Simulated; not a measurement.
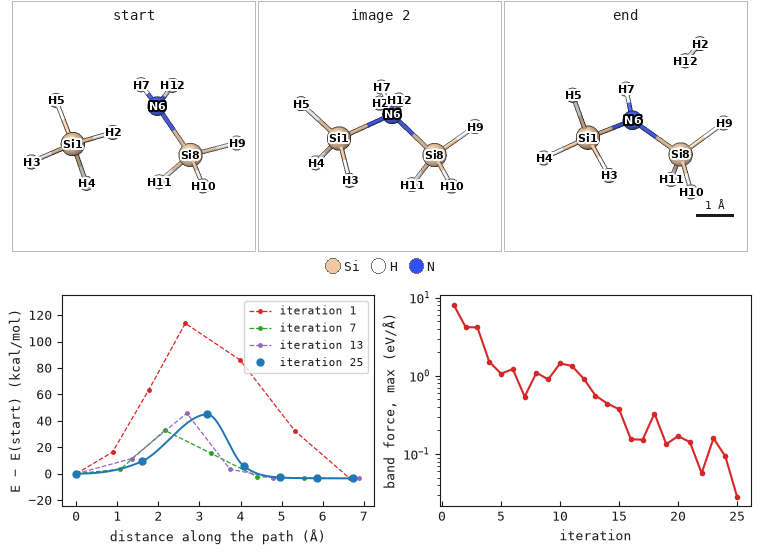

A search for the minimum-energy path of Si2NH9, made up at the start of SiH₄ and SiNH5 by the nudged elastic band. Images are numbered from 0 (start) to 6 (end). The plot follows the band through its iterations. A ball-and-stick model, seen at a tilt.

The calculation used an electronic-structure code, RKS PBE0-D4/6-31G*. Run with 5 movable images; climbing image; force threshold 0.05 eV/Å; iteration limit 60; starting path through a guess of the saddle point.

> How did the profile develop, and is the result final?

The result is final at these settings. The band converged in 25 iterations. The largest component of the band force went from 8.1 to 0.028 eV/Å. The climbing image converged on the top of the path. Its vibrational analysis gives one imaginary mode (1429i cm⁻¹), as a transition state must have. The first iteration put the highest image at 113.8 kcal/mol. The highest point, image 2, lies 44.9 kcal/mol above the start and 48.4 kcal/mol above the end; the end is at −3.6 kcal/mol relative to the start.

Limits of the set-up: the start holds two separate molecules, 2.8 Å apart at their closest, whose relative position is a soft coordinate.

Cost: 6.3 min on 1 thread of Arm Neoverse V2, with other jobs on the host, peak memory 0.14 GiB.
